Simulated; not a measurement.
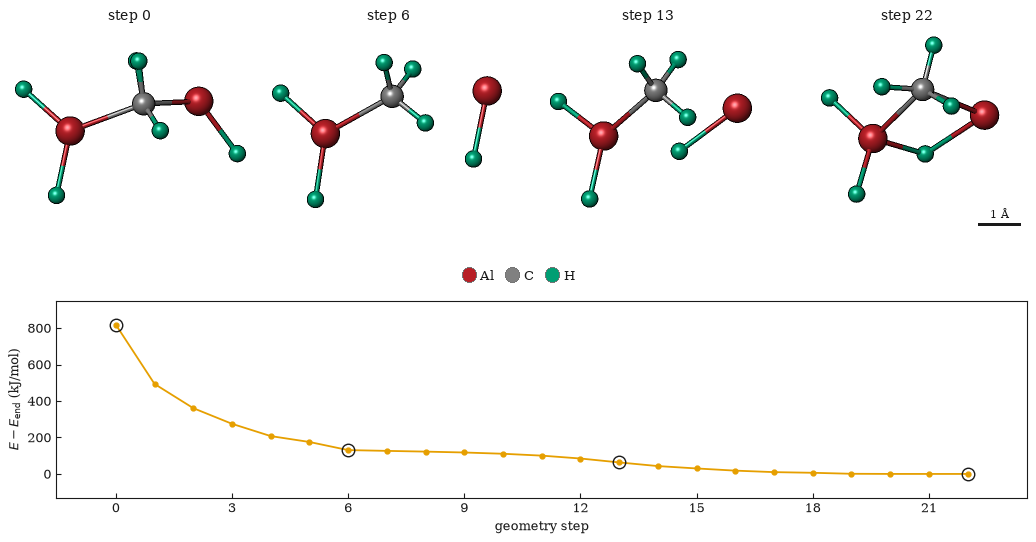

Frames of a relaxation of CH6Al2, marked on the history of the run. The picture is a ball-and-stick view, seen at a tilt.

Method: RKS PBE-D4/def2-SVP. Settings: force threshold 0.03 eV/Å; at most 250 steps.

### What happens along the run?

An H atom moves most after the best rigid fit: 2.18 Å. By element the largest moves are H 2.18 Å, Al 0.84 Å, C 0.47 Å. Near-neighbour distances that change, for instance: Al–H 4.252 → 1.722 Å, H–H 0.544 → 1.752 Å, Al–C 1.936 → 2.293 Å, Al–H 1.589 → 1.874 Å. New bonds form: Al–H (4.25 → 1.72 Å). Bonds break: H–H (0.54 → 1.75 Å). Bond angles that change, for instance: H–C–H 29.1° → 103.1°, Al–C–H 107.1° → 158.2°, Al–C–Al 118.4° → 77.6°. Over 22 geometry steps the energy falls by 818.8 kJ/mol. Largest force component: 21 eV/Å at the start, 0.027 eV/Å at the end. From step 0 to 6: an Al atom moves most (0.84 Å), energy −688.0 kJ/mol. From step 6 to 13: an H atom moves most (1.33 Å), energy −67.6 kJ/mol. From step 13 to 22: an H atom moves most (0.65 Å), energy −63.2 kJ/mol.

The run behind this (9 atoms in its input) took 30 s of wall time on 2 threads of Arm Neoverse V2. The command was `dft run in.yaml --threads 2 --pin off --events-out ev --progress --plain --max-ram 4352MiB`. The host was shared with other jobs. The program was a development build.
